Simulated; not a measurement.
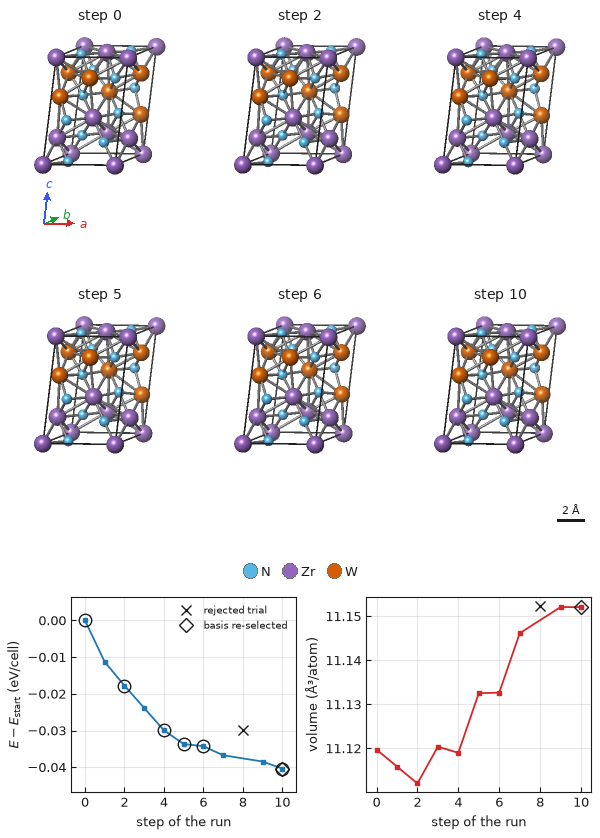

Frames of a relaxation of crystalline ZrWN$_{2}$ (a generated structure, set up in P1) (coarse preliminary run), marked on the history of the run. A ball-and-stick model of the cell of the calculation, reduced to other axes, seen slightly off an axis. Lengths and directions refer to the drawn axes.

Case: elements placed on the rock salt lattice with like neighbours, relaxed further on a centred mesh.

The calculation used DFT PBE, scalar-relativistic, plane waves, PAW.

The input:
```yaml
crystal:
  lattice:
    - [2.2493258815, 2.1715621824, 4.5481220361]
    - [-2.1625268896, -2.2121279987, 4.5250054482]
    - [6.7165454495, -4.4708981801, 2.3536640231]
  atoms:
    - { symbol: "N", position: [0.957017842, 0.7620913981, 0.5745113177] }
    - { symbol: "N", position: [0.8554625381, 0.2512201917, 0.796677988] }
    - { symbol: "N", position: [0.3562141547, 0.747213625, 0.8059650874] }
    - { symbol: "N", position: [0.738592462, 0.7468976076, 0.01989398] }
    - { symbol: "N", position: [0.109529315, 0.7283541761, 0.2271225297] }
    - { symbol: "N", position: [0.084688608, 0.2529232991, 0.4060469109] }
    - { symbol: "N", position: [0.5665339179, 0.7888288873, 0.3828348195] }
    - { symbol: "N", position: [0.4380356786, 0.2395359194, 0.5922425371] }
    - { symbol: "N", position: [0.2493857532, 0.2510581787, 0.9995565034] }
    - { symbol: "N", position: [0.6121551668, 0.2353924234, 0.2075346078] }
    - { symbol: Zr, position: [0.101824341, 0.5084309537, 0.794199604] }
    - { symbol: Zr, position: [0.6065717026, 0.002875454, 0.7945646547] }
    - { symbol: Zr, position: [0.9948956382, 0.0018669725, 0.0046572782] }
    - { symbol: Zr, position: [0.700507897, 0.5057756231, 0.5930026353] }
    - { symbol: Zr, position: [0.4897144951, 0.5102977482, 0.00873213] }
    - { symbol: W, position: [0.1986931263, 0.9689759009, 0.6140997366] }
    - { symbol: W, position: [0.3550022394, 0.9963099116, 0.2043780535] }
    - { symbol: W, position: [0.337586252, 0.5225239088, 0.3979969064] }
    - { symbol: W, position: [0.7994471427, 0.0523483847, 0.3908365505] }
    - { symbol: W, position: [0.9029191775, 0.4635127931, 0.2055729243] }
  symmetry: { detect: false }
basis:
  ecutwfc: 420
kpoints:
  mp_grid: { grid: [4, 4, 3] }
hamiltonian:
  xc: pbe
scf:
  occupations: { method: gaussian, width: 0.1 }
  lower_state_search: "off"
output:
  forces: true
  stress: true
  eigenvalues: true
relax:
  adjacent_minimum: "off"
  f_tol: 0.04
  max_steps: 25
  cell: { stress_tol: 0.3 }
```

Launched with:
```bash
dft run input.yaml --threads 4 --pin off --max-ram 9216MiB --backend cpu --events-out ev --progress --plain --runs-dir out
```

> What happens along the run?

The largest move relative to the cell is that of N10, 0.12 Å along [−2 −1 0]. By element the largest moves are N 0.12 Å, W 0.08 Å, Zr 0.04 Å. Cell: a 5.481 → 5.513 Å (+0.6 %), b 5.519 → 5.517 Å (0.0 %), c 8.300 → 8.294 Å (−0.1 %), α 71.7° → 72.0°, β 83.8° → 84.0°, γ 68.9° → 68.4°. Volume +0.3 %. Near-neighbour distances that change, for instance: W16–W18 2.952 → 3.102 Å, N10–W20 2.359 → 2.503 Å, N6–W18 2.352 → 2.458 Å, N10–W17 2.260 → 2.163 Å. Among the angles between lasting bonds that change: Zr13–N10–W18 161.3° → 154.4°, W16–N7–W18 82.1° → 89.0°, Zr15–N10–W19 161.8° → 155.2°. The space group stays P1 (No. 1). After 8 accepted moves (10 points after the start) the energy has fallen by 40.4 meV per cell of the calculation. Largest force component: 0.18 eV/Å at the start, 0.033 eV/Å at the end. The pressure goes from −0.09 to −0.01 GPa. The line search rejected the trial step at point 8 of the run. At 1 point the geometry stayed and the basis and grid were re-selected for the new cell (energy shift of 1.9 meV per cell of the calculation at most each time). From step 0 to 2: W16 moves most (0.03 Å), energy −17.8 meV per cell of the calculation. From step 2 to 4: W16 moves most (0.04 Å), energy −12.2 meV per cell of the calculation. From step 4 to 5: N7 moves most (0.03 Å), volume +0.1 %, energy −3.7 meV per cell of the calculation. From step 5 to 6: W16 moves most (0.03 Å), energy −0.6 meV per cell of the calculation. From step 6 to 10: N10 moves most (0.03 Å), volume +0.2 %, energy −6.1 meV per cell of the calculation.

The PBE cell relaxation behind this (20 atoms in its input) needed 4.5 min of wall time on 4 threads of Arm Neoverse V1, with a peak memory of 1.1 GiB. The host was shared, and the program was a development build.
